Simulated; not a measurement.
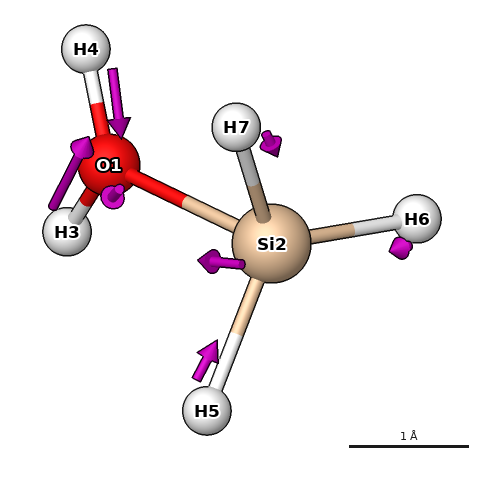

Arrows show the forces on the atoms, 0.4 Å of arrow for 1 eV/Å; forces under a tenth of the largest aren't drawn. The species has charge +1 and is a spin singlet. Level of theory: ωB97M-V/def2-TZVPP.

> On which atom is the force largest, and how large is it?

On H3: 2.40 eV/Å.

> Which bond do the forces act along most?

O1–H3, now 1.024 Å: the forces pull its atoms together, so a first step downhill shortens it.

List the force components in the frame of the picture (x right, y up, z towards the viewer), in eV/Å.

```json
{"atom": "O1", "Fx": "−0.27", "Fy": "−0.31", "Fz": "−1.01"}
{"atom": "Si2", "Fx": "−0.96", "Fy": "0.10", "Fz": "−0.85"}
{"atom": "H3", "Fx": "0.76", "Fy": "1.50", "Fz": "1.72"}
{"atom": "H4", "Fx": "0.19", "Fy": "−1.51", "Fz": "−0.07"}
{"atom": "H5", "Fx": "0.45", "Fy": "0.87", "Fz": "0.09"}
{"atom": "H6", "Fx": "−0.44", "Fy": "−0.12", "Fz": "0.50"}
{"atom": "H7", "Fx": "0.26", "Fy": "−0.52", "Fz": "−0.38"}
```

The wB97M-V/def2-TZVPP run behind this (7 atoms in its input) took 2.9 s of wall time on 4 threads (processor not recorded). The program was a development build.
